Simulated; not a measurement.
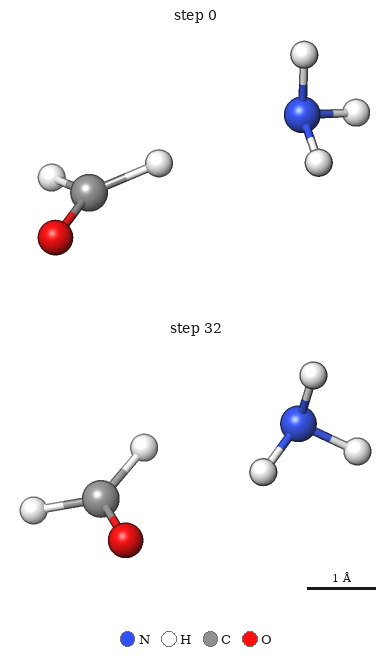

The structure of CH5NO before (top) and after (bottom) a relaxation, at one scale.

The picture is a ball-and-stick view, seen from a free direction.

Level of theory: RKS PBE0-D4/def2-TZVP. (force threshold 0.005 eV/Å; at most 200 steps)

Question: Describe what moved and what it gained.

Answer: The O atom moves most after the best rigid fit: 1.06 Å. Largest moves by element: O 1.06 Å, H 0.86 Å, C 0.22 Å, N 0.08 Å. Near-neighbour distances that change, for instance: C–H 1.138 → 1.108 Å, H–N 1.030 → 1.012 Å, C–O 1.213 → 1.200 Å. Bond angles that change, for instance: H–N–H 104.9° → 107.3°, H–C–H 115.4° → 117.5°. The energy falls by 0.101 eV in 25 accepted moves (32 points after the start). The largest force component goes from 1.1 to 0.0044 eV/Å. The line search rejected the trial steps at points 6, 7, 9, 13, 17, 25, 29 of the run, counted from 0. Cost: 49 s on 2 threads of Arm Neoverse V1, on a shared host.

Limits of the set-up: the start holds two separate molecules, 2.3 Å apart at their closest, whose relative position is a soft coordinate.
